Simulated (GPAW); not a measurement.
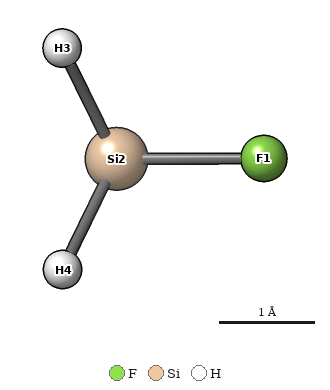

Fig. 1: The input geometry (ball-and-stick view, seen on its broad side; atoms are numbered from 1 in the order of the input).

# Property calculation, with input and output: SiH$_{2}$F (charge −1)

- system: SiH$_{2}$F, charge −1, SMILES F[SiH2-]
- method: PBE/dzp, RKS, scalar-relativistic datasets (GPAW 26.7.0)

The geometry comes from this level: GFN2-xTB.

**Input (calc.py)**
```python
from ase import Atoms
from gpaw import GPAW

# Geometry
system = Atoms(["F", "Si", "H", "H"],
    positions=[[  1.224230,   0.690850,  -0.383870],
               [ -0.114010,  -0.391590,  -0.440070],
               [ -1.185360,   0.658330,  -0.143280],
               [  0.075140,  -0.957590,   0.967210]])
system.center(vacuum=5.5)

# Calculator
dft = GPAW(mode="lcao", basis="dzp", h=0.18, xc="PBE", charge=-1, maxiter=150, txt="-")
system.calc = dft

energy = system.get_potential_energy()
print(f"Energy: {energy:.5f} eV")
forces = system.get_forces()
print("Forces (eV/Ang)")
for symbol, f in zip(system.symbols, forces):
    print(f'{symbol:2} {f[0]:9.4f} {f[1]:9.4f} {f[2]:9.4f}')
homo, lumo = dft.get_homo_lumo()
print(f"HOMO = {homo:.3f} eV")
print(f"LUMO = {lumo:.3f} eV")
print(f"Gap                     {lumo - homo:.3f} eV")
```

Machine: 1 thread of Intel Xeon @ 2.70GHz, 189 GiB of memory available, shared host.

Launched with:
```bash
python3 -u calc.py | tee calc.out
```

**The program's output**
```
__  _  _
 | _ |_)|_||  |
 |__||  | ||/\| - 26.7.0

units:  Angstrom and eV
cores:  1
OpenMP: False

Versions:
  Python: 3.12.14
  ASE:    3.29.0
  Numpy:  2.5.5
  Scipy:  1.18.1
  Libxc:  7.0.0

Input parameters:
  mode=LCAO(),
  basis={'default': 'dzp'},
  charge=-1,
  h=0.18,
  maxiter=150,
  xc=XC(name='PBE')
         .--------------------------------.
        /|                                |
       / |                                |
      /  |                                |
     /   |                                |
    /    |                                |
   /     |                                |
  /      |                                |
 *       |                                |
 |       |                                |
 |       |                                |
 |       |         H H                    |
 |       |               F                |
 |       |           Si                   |
 |       |                                |
 |       .--------------------------------.
 |      /                                /
 |     /                                /
 |    /                                /
 |   /                                /
 |  /                                /
 | /                                /
 |/                                /
 *--------------------------------*

Atoms  # Å, Bohr magnetons
|   | symbol |        x |        y |        z |    initial magnetic moments |
|---|--------|----------|----------|----------|-----------------------------|
| 0 |      F | 7.909590 | 7.148440 | 5.556200 | ( 0.0000,  0.0000,  0.0000) |
| 1 |     Si | 6.571350 | 6.066000 | 5.500000 | ( 0.0000,  0.0000,  0.0000) |
| 2 |      H | 5.500000 | 7.115920 | 5.796790 | ( 0.0000,  0.0000,  0.0000) |
| 3 |      H | 6.760500 | 5.500000 | 6.907280 | ( 0.0000,  0.0000,  0.0000) |

Unit cell  # Å
| periodic |         x |         y |         z |   lengths |    angles |
|----------|-----------|-----------|-----------|-----------|-----------|
|       no | 13.409590 |  0.000000 |  0.000000 | 13.409590 | 90.000000 |
|       no |  0.000000 | 12.648440 |  0.000000 | 12.648440 | 90.000000 |
|       no |  0.000000 |  0.000000 | 12.407280 | 12.407280 | 90.000000 |

Number of symmetries: 1
Symmetry operations  # r_c * U_cc + t_c -> r_c
|   | kind |            matrix            |
|---|------|------------------------------|
| 0 |  E   |  1, 0, 0,  0, 1, 0,  0, 0, 1 |

BZ-sampling:
  Number of BZ points: 1
  Number of IBZ points: 1

  Monkhorst-Pack size: [1, 1, 1]
  Monkhorst-Pack shift: [0, 0, 0]

K-points  # in reciprocal-cell coordinates
|   |                                coordinates |     weight |
|---|--------------------------------------------|------------|
| 0 | (  0.00000000,   0.00000000,   0.00000000) | 1.00000000 |

basis functions: 36
Spin-components: 1 (collinear spins)
Bands:           10
Projectors:      16
Spin-degeneracy: 2
Datatype:        <class 'float'>

  Storage: CPU
  Wave functions: 2_880 bytes (2_880 per core)

Parallelization:
  kpt:    1
  domain: 1
  band:   1

Density:
  Valence electrons: 13.0
  Components: 1
  Grid points: [76 72 68]
  Charge: -1.0  # |e|

Potential:
  Grid points: [76 72 68]

species:
  F:
    name:    Fluorine
    Z:       9.0
    valence: 7
    core:    2
    charge:  0.0  # [|e|]
    file:    F.PBE.gz
    compensation charges:
      type: gauss
      rc: 0.20  # [Å]
      lmax: 2
    cutoffs:
      filter: 1.14  # [Å]
      core: 0.74  # [Å]
    projectors
    | kind |    occ | energy [eV] | rcut [Å] |
    |------|--------|-------------|----------|
    |   2s |  2.000 |     -29.898 |    0.635 |
    |   2p |  5.000 |     -11.110 |    0.635 |
    |    s |        |      -2.687 |    0.635 |
    |    p |        |      16.102 |    0.635 |
    |    d |        |       0.000 |    0.635 |

    LCAO basis set for F:
      Name: dzp
      File: F.dzp.basis.gz
      Number of radial functions: 5
      Number of spherical harmonics: 13
        l=0, rc=3.8594 Bohr: 2s-sz confined orbital
        l=1, rc=4.8750 Bohr: 2p-sz confined orbital
        l=0, rc=2.0156 Bohr: 2s-dz split-valence wave
        l=1, rc=2.6094 Bohr: 2p-dz split-valence wave
        l=2, rc=4.8750 Bohr: d-type Gaussian polarization
      Number of RI-basis functions 0

  Si:
    name:    Silicon
    Z:       14.0
    valence: 4
    core:    10
    charge:  0.0  # [|e|]
    file:    Si.PBE.gz
    compensation charges:
      type: gauss
      rc: 0.33  # [Å]
      lmax: 2
    cutoffs:
      filter: 1.86  # [Å]
      core: 2.06  # [Å]
    projectors
    | kind |    occ | energy [eV] | rcut [Å] |
    |------|--------|-------------|----------|
    |   3s |  2.000 |     -10.812 |    1.058 |
    |   3p |  2.000 |      -4.081 |    1.058 |
    |    s |        |      16.399 |    1.058 |
    |    p |        |      23.130 |    1.058 |
    |    d |        |       0.000 |    1.058 |

    LCAO basis set for Si:
      Name: dzp
      File: Si.dzp.basis.gz
      Number of radial functions: 5
      Number of spherical harmonics: 13
        l=0, rc=6.8594 Bohr: 3s-sz confined orbital
        l=1, rc=9.0625 Bohr: 3p-sz confined orbital
        l=0, rc=3.8906 Bohr: 3s-dz split-valence wave
        l=1, rc=5.2344 Bohr: 3p-dz split-valence wave
        l=2, rc=9.0625 Bohr: d-type Gaussian polarization
      Number of RI-basis functions 0

  H:
    name:    Hydrogen
    Z:       1.0
    valence: 1
    core:    0
    charge:  0.0  # [|e|]
    file:    H.PBE.gz
    compensation charges:
      type: gauss
      rc: 0.15  # [Å]
      lmax: 2
    cutoffs:
      filter: 0.85  # [Å]
      core: 0.53  # [Å]
    projectors
    | kind |    occ | energy [eV] | rcut [Å] |
    |------|--------|-------------|----------|
    |   1s |  1.000 |      -6.494 |    0.476 |
    |    s |        |      20.717 |    0.476 |
    |    p |        |       0.000 |    0.476 |

    LCAO basis set for H:
      Name: dzp
      File: H.dzp.basis.gz
      Number of radial functions: 3
      Number of spherical harmonics: 5
        l=0, rc=6.4219 Bohr: 1s-sz confined orbital
        l=0, rc=3.6094 Bohr: 1s-dz split-valence wave
        l=1, rc=6.4219 Bohr: p-type Gaussian polarization
      Number of RI-basis functions 0

Reference energy: -10625.405360  # eV

eigensolver:
  <gpaw.new.lcao.eigensolver.LCAOEigensolver object at 0x7f7e76f729f0>
density mixing:
  MSR1-Mixer
  Pratt-step length: 0.05
  Maximum mixing coefficient: 0.75
  Old densities: 10
  SVD Regularization: 0.005
  Good broyden scale: 1.0
  Trust region scale: 1.0
  Backstep threshold: 4.0
  History deletion threshold: 6.0
  Fourier metric: weight=20.0, sigma=0.015

occupation numbers:
  # Zero width

FastPoissonSolver using
    Stencil: 6*3+1=19 point O(h^6) finite-difference Laplacian
    FFT axes: []
    FST axes: [np.int64(2), np.int64(1), np.int64(0)]

xc functional:
  name: PBE with 2 nearest neighbor stencil
interpolation: tri-quintic # 5. degree polynomial

         .--------------------------------.
        /|                                |
       / |                                |
      /  |                                |
     /   |                                |
    /    |                                |
   /     |                                |
  /      |                                |
 *       |                                |
 |       |                                |
 |       |                                |
 |       |         H H                    |
 |       |               F                |
 |       |           Si                   |
 |       |                                |
 |       .--------------------------------.
 |      /                                /
 |     /                                /
 |    /                                /
 |   /                                /
 |  /                                /
 | /                                /
 |/                                /
 *--------------------------------*

Atoms  # Å, Bohr magnetons
|   | symbol |        x |        y |        z |    initial magnetic moments |
|---|--------|----------|----------|----------|-----------------------------|
| 0 |      F | 7.909590 | 7.148440 | 5.556200 | ( 0.0000,  0.0000,  0.0000) |
| 1 |     Si | 6.571350 | 6.066000 | 5.500000 | ( 0.0000,  0.0000,  0.0000) |
| 2 |      H | 5.500000 | 7.115920 | 5.796790 | ( 0.0000,  0.0000,  0.0000) |
| 3 |      H | 6.760500 | 5.500000 | 6.907280 | ( 0.0000,  0.0000,  0.0000) |

Unit cell  # Å
| periodic |         x |         y |         z |   lengths |    angles |
|----------|-----------|-----------|-----------|-----------|-----------|
|       no | 13.409590 |  0.000000 |  0.000000 | 13.409590 | 90.000000 |
|       no |  0.000000 | 12.648440 |  0.000000 | 12.648440 | 90.000000 |
|       no |  0.000000 |  0.000000 | 12.407280 | 12.407280 | 90.000000 |

Number of symmetries: 1
Symmetry operations  # r_c * U_cc + t_c -> r_c
|   | kind |            matrix            |
|---|------|------------------------------|
| 0 |  E   |  1, 0, 0,  0, 1, 0,  0, 0, 1 |

BZ-sampling:
  Number of BZ points: 1
  Number of IBZ points: 1

  Monkhorst-Pack size: [1, 1, 1]
  Monkhorst-Pack shift: [0, 0, 0]

K-points  # in reciprocal-cell coordinates
|   |                                coordinates |     weight |
|---|--------------------------------------------|------------|
| 0 | (  0.00000000,   0.00000000,   0.00000000) | 1.00000000 |

basis functions: 36
Spin-components: 1 (collinear spins)
Bands:           10
Projectors:      16
Spin-degeneracy: 2
Datatype:        <class 'float'>

  Storage: CPU
  Wave functions: 2_880 bytes (2_880 per core)

Parallelization:
  kpt:    1
  domain: 1
  band:   1

Density:
  Valence electrons: 13.0
  Components: 1
  Grid points: [76 72 68]
  Charge: -1.0  # |e|

Potential:
  Grid points: [76 72 68]

species:
  F:
    name:    Fluorine
    Z:       9.0
    valence: 7
    core:    2
    charge:  0.0  # [|e|]
    file:    F.PBE.gz
    compensation charges:
      type: gauss
      rc: 0.20  # [Å]
      lmax: 2
    cutoffs:
      filter: 1.14  # [Å]
      core: 0.74  # [Å]
    projectors
    | kind |    occ | energy [eV] | rcut [Å] |
    |------|--------|-------------|----------|
    |   2s |  2.000 |     -29.898 |    0.635 |
    |   2p |  5.000 |     -11.110 |    0.635 |
    |    s |        |      -2.687 |    0.635 |
    |    p |        |      16.102 |    0.635 |
    |    d |        |       0.000 |    0.635 |

    LCAO basis set for F:
      Name: dzp
      File: F.dzp.basis.gz
      Number of radial functions: 5
      Number of spherical harmonics: 13
        l=0, rc=3.8594 Bohr: 2s-sz confined orbital
        l=1, rc=4.8750 Bohr: 2p-sz confined orbital
        l=0, rc=2.0156 Bohr: 2s-dz split-valence wave
        l=1, rc=2.6094 Bohr: 2p-dz split-valence wave
        l=2, rc=4.8750 Bohr: d-type Gaussian polarization
      Number of RI-basis functions 0

  Si:
    name:    Silicon
    Z:       14.0
    valence: 4
    core:    10
    charge:  0.0  # [|e|]
    file:    Si.PBE.gz
    compensation charges:
      type: gauss
      rc: 0.33  # [Å]
      lmax: 2
    cutoffs:
      filter: 1.86  # [Å]
      core: 2.06  # [Å]
    projectors
    | kind |    occ | energy [eV] | rcut [Å] |
    |------|--------|-------------|----------|
    |   3s |  2.000 |     -10.812 |    1.058 |
    |   3p |  2.000 |      -4.081 |    1.058 |
    |    s |        |      16.399 |    1.058 |
    |    p |        |      23.130 |    1.058 |
    |    d |        |       0.000 |    1.058 |

    LCAO basis set for Si:
      Name: dzp
      File: Si.dzp.basis.gz
      Number of radial functions: 5
      Number of spherical harmonics: 13
        l=0, rc=6.8594 Bohr: 3s-sz confined orbital
        l=1, rc=9.0625 Bohr: 3p-sz confined orbital
        l=0, rc=3.8906 Bohr: 3s-dz split-valence wave
        l=1, rc=5.2344 Bohr: 3p-dz split-valence wave
        l=2, rc=9.0625 Bohr: d-type Gaussian polarization
      Number of RI-basis functions 0

  H:
    name:    Hydrogen
    Z:       1.0
    valence: 1
    core:    0
    charge:  0.0  # [|e|]
    file:    H.PBE.gz
    compensation charges:
      type: gauss
      rc: 0.15  # [Å]
      lmax: 2
    cutoffs:
      filter: 0.85  # [Å]
      core: 0.53  # [Å]
    projectors
    | kind |    occ | energy [eV] | rcut [Å] |
    |------|--------|-------------|----------|
    |   1s |  1.000 |      -6.494 |    0.476 |
    |    s |        |      20.717 |    0.476 |
    |    p |        |       0.000 |    0.476 |

    LCAO basis set for H:
      Name: dzp
      File: H.dzp.basis.gz
      Number of radial functions: 3
      Number of spherical harmonics: 5
        l=0, rc=6.4219 Bohr: 1s-sz confined orbital
        l=0, rc=3.6094 Bohr: 1s-dz split-valence wave
        l=1, rc=6.4219 Bohr: p-type Gaussian polarization
      Number of RI-basis functions 0

Reference energy: -10625.405360  # eV

eigensolver:
  <gpaw.new.lcao.eigensolver.LCAOEigensolver object at 0x7f7e76e40350>
density mixing:
  MSR1-Mixer
  Pratt-step length: 0.05
  Maximum mixing coefficient: 0.75
  Old densities: 10
  SVD Regularization: 0.005
  Good broyden scale: 1.0
  Trust region scale: 1.0
  Backstep threshold: 4.0
  History deletion threshold: 6.0
  Fourier metric: weight=20.0, sigma=0.015

occupation numbers:
  # Zero width

FastPoissonSolver using
    Stencil: 6*3+1=19 point O(h^6) finite-difference Laplacian
    FFT axes: []
    FST axes: [np.int64(2), np.int64(1), np.int64(0)]

xc functional:
  name: PBE with 2 nearest neighbor stencil
interpolation: tri-quintic # 5. degree polynomial

Initialization done in: 13.249 s

convergence criteria:
- Maximum [total energy] change in last 3 cyles: 0.0005 eV / valence electron
- Maximum integral of absolute [dens]ity change: 0.0001 electrons / valence electron
- Maximum integral of absolute [eigenst]ate change: 4e-08 eV^2 / valence electron
maximum number of iterations: 150

SCF iterations
|iter     |     time |      energy | eigst |  dens |
|---------|----------|-------------|-------|-------|
|iter:   1| 00:00:13 |  -16.244068 |      c|       |
|iter:   2| 00:00:15 |  -16.144068 |      c| -0.88 |
|iter:   3| 00:00:16 |  -15.660949 |      c| -0.91 |
|iter:   4| 00:00:17 |  -15.647223 |      c| -1.42 |
|iter:   5| 00:00:19 |  -15.646517 |      c| -2.01 |
|iter:   6| 00:00:20 |  -15.646429c|      c| -2.59 |
|iter:   7| 00:00:21 |  -15.646434c|      c| -3.11 |
|iter:   8| 00:00:23 |  -15.646435c|      c| -3.85 |
|iter:   9| 00:00:24 |  -15.646435c|      c| -4.62c|

Converged in 9 steps
SCF loop duration: 10.614 s (1.179 s/step)
Energy contributions relative to reference atoms: (reference = -10625.405360)

Energy contributions:
  Kinetic:          24.739901
  Coulomb:         -18.557312
  Zero:              0.202325
  External:          0.000000
  Xc:              -22.031349
  Entropy:           0.000000
  Spinorbit:         0.000000
  ----------------------------
  Free energy:     -15.646435
  Extrapolated:    -15.646435

dipole moment: (-6.848228, -6.306973, -5.527824)  # |e|*Ang

Fermi level: 3.877
Eigenvalues  # (at kpt = [0.000, 0.000, 0.000])
| band index |      eig [eV] | occ [0-2] |
|------------|---------------|-----------|
|          0 |       -21.388 |     2.000 |
|          1 |        -5.960 |     2.000 |
|          2 |        -3.070 |     2.000 |
|          3 |        -2.807 |     2.000 |
|          4 |        -2.231 |     2.000 |
|          5 |        -0.739 |     2.000 |
|          6 |         2.115 |     2.000 |
|          7 |         5.638 |     0.000 |
|          8 |         7.197 |     0.000 |
|          9 |         8.315 |     0.000 |

Gap: 3.523 eV
Transition (v -> c):
  (s=0, k=0, n=6, [0.00, 0.00, 0.00]) -> (s=0, k=0, n=7, [0.00, 0.00, 0.00])
No difference between direct/indirect transitions
vacuum-level: 0.000  # V
Energy: -15.64643 eV

Forces  # eV/Ang
|        x |        y |        z |
|----------|----------|----------|
|  0.61354 |  0.44375 | -0.06530 |  # F    0
|  0.13258 | -0.73790 | -1.23734 |  # Si   1
| -0.57384 |  0.34057 |  0.48972 |  # H    2
| -0.23858 | -0.08835 |  0.77984 |  # H    3

Force computation time: 0.179  # s
Forces (eV/Ang)
F     0.6135    0.4438   -0.0653
Si    0.1326   -0.7379   -1.2373
H    -0.5738    0.3406    0.4897
H    -0.2386   -0.0883    0.7798
HOMO = 2.115 eV
LUMO = 5.638 eV
Gap                     3.523 eV
```

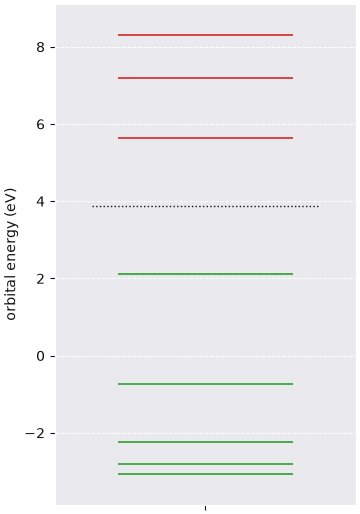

Fig. 2: Orbital energies near the frontier; the dotted line parts filled from empty levels, and levels within 0.02 eV of each other stand side by side. Highest filled 2.12 eV, lowest empty 5.64 eV, 3.52 eV apart.

**Results in brief**

| quantity | value |
| --- | --- |
| outcome | converged |
| energy relative to the program's reference atoms | −15.6464 eV |
| basis functions | 36 |
| largest force | 1.447 eV/Å |
| HOMO | 2.12 eV |
| LUMO | 5.64 eV |
| wall time | 25 s |
| peak memory | 0.92 GiB |

Further notes kept with the run: highest occupied level above vacuum.
